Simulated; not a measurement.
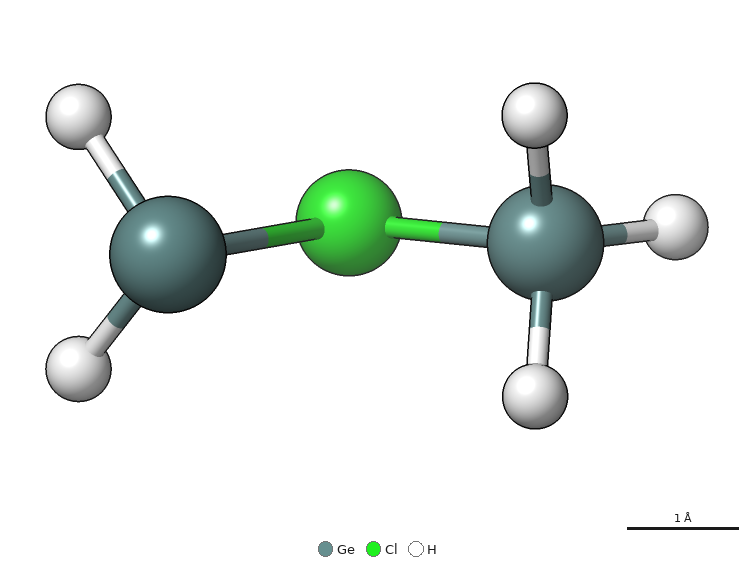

Ball-and-stick drawing of a structure.

Computed geometry: PBE0-D4/def2-TZVP optimisation.

Identify the structure.

Formula ClGe₂H₅. The point group is Cs. Coordination: 1 Ge tetrahedral; 1 Ge trigonal pyramidal; 1 Cl bent.

The parts below concern this one geometry. Atoms keep their numbers from picture to picture.

Vibrations

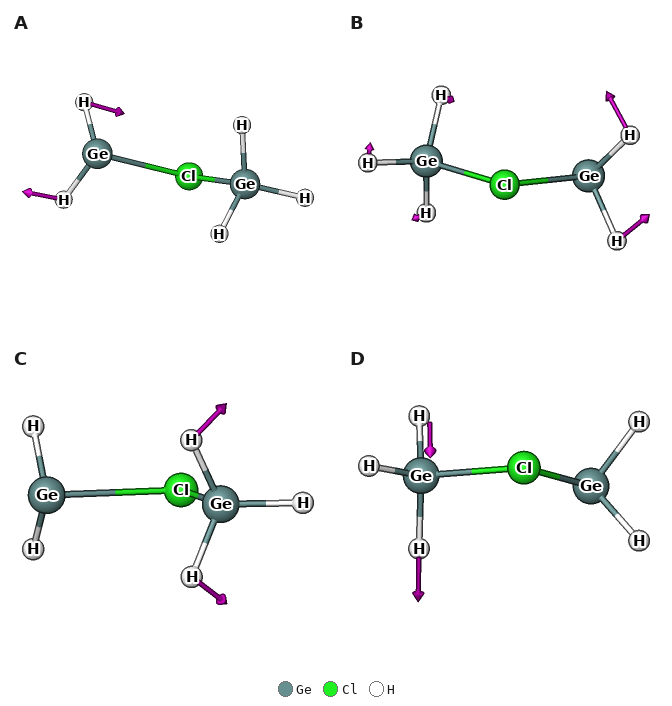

4 normal modes of one molecule or complex, as arrows. Harmonic vibrations computed with RKS PBE0-D4/def2-TZVP at a stationary point of the same level.

Match the panels to the wavenumbers 66 cm⁻¹, 501 cm⁻¹, 850 cm⁻¹, 2224 cm⁻¹.

Answer. A: 501 cm⁻¹, Cl–Ge–H bending
B: 66 cm⁻¹, a torsion or out-of-plane motion in which bond lengths and bond angles hardly change
C: 850 cm⁻¹, H–Ge–H bending
D: 2224 cm⁻¹, out-of-phase stretching of 2 Ge–H bonds

Charges

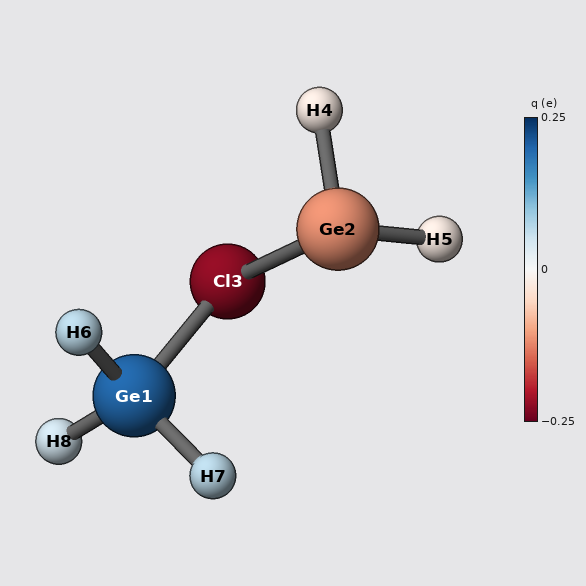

Atoms are coloured by their Mulliken charges. Properties computed with RKS PBE0-D4/def2-TZVP.

Give the Mulliken charges atom by atom.

| atom | value (e) |
| --- | --- |
| Ge1 | 0.19 |
| Ge2 | −0.11 |
| Cl3 | −0.22 |
| H4 | −0.02 |
| H5 | −0.02 |
| H6 | 0.07 |
| H7 | 0.07 |
| H8 | 0.05 |

Dipole moment

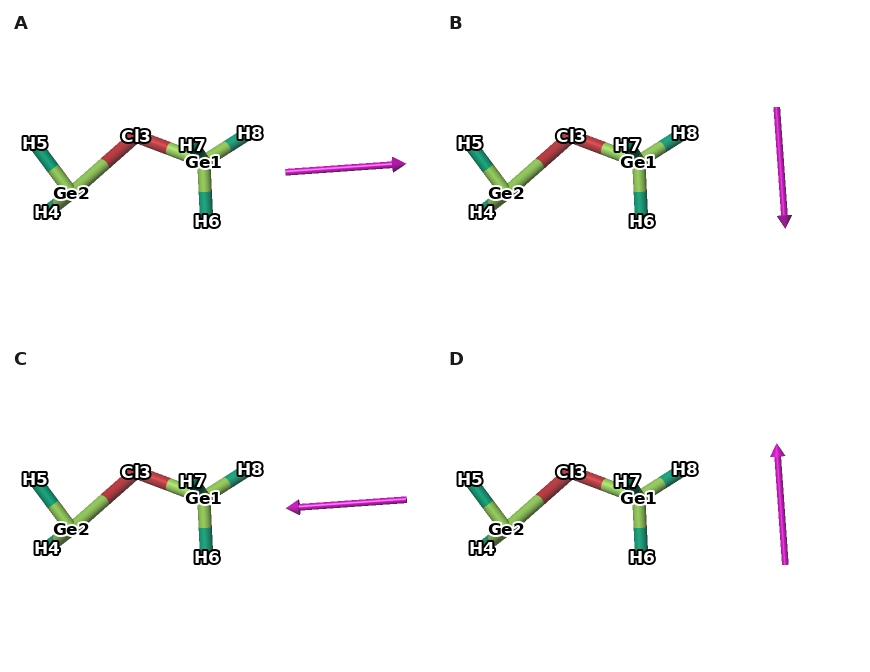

The same molecule four times, each with an arrow. Level of theory: RKS PBE0-D4/def2-TZVP.

Which arrow points along the dipole moment, from the negative to the positive end?

Answer. A. The dipole moment is 3.57 D; it points from the side of H4, H5 to the side of H8 (the outermost atoms at the two ends).

Mulliken values depend strongly on the basis set and can even reverse the polarity of a bond.

Wall-clock times with 8 atoms in the input: PBE0-D4/def2-TZVP, 84 s; PBE0-D4/def2-TZVP vibrational analysis, 4.2 min. They ran on 4 threads of Intel Xeon at 2.5 GHz. Launch command: `dft run in.yaml --threads 4 --pin off --events-out ev --progress --plain --max-ram 9574MiB`. Each time covers all that its run computed. The hosts were shared, so the times are rough. The program was a development build.
